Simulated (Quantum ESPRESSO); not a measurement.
# The band structure of MoTe₂

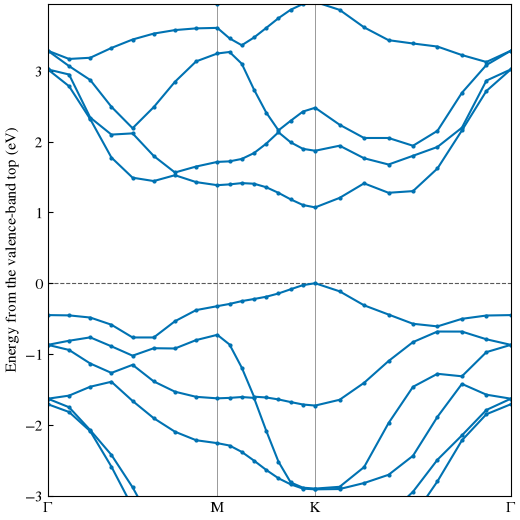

A single layer of MoTe₂ with a hexagonal cell, 3.6 Å from its lowest to its highest nuclei; a = 3.560 Å in the plane. These bands were computed with PBE in Quantum ESPRESSO (a plane-wave cutoff of 1197 eV). Dots are the computed points. Zero is the top of the valence band.

Both band edges lie at K on this path. The gap is 1.07 eV and direct on this path, to within 0.01 eV. PBE as a rule gives too small a gap, so the measured one is probably larger. Spin–orbit coupling is left out.

Measured cost of this study's runs, whether or not they are used above (Quantum ESPRESSO's pw.x, PBE, Te2Mo, 3 atoms, cutoff 88 Ry), all on 4 MPI ranks of Arm Neoverse V2, shared host:

| run | k-mesh | wall time |
| --- | --- | --- |
| SCF | 12×12×1 | 70 s |
| bands at fixed density | – | 16 s |

Each time is that of one step. Some steps read the files of earlier runs, which need not all be listed here.

[This study's Quantum ESPRESSO runs used version 7.5.]
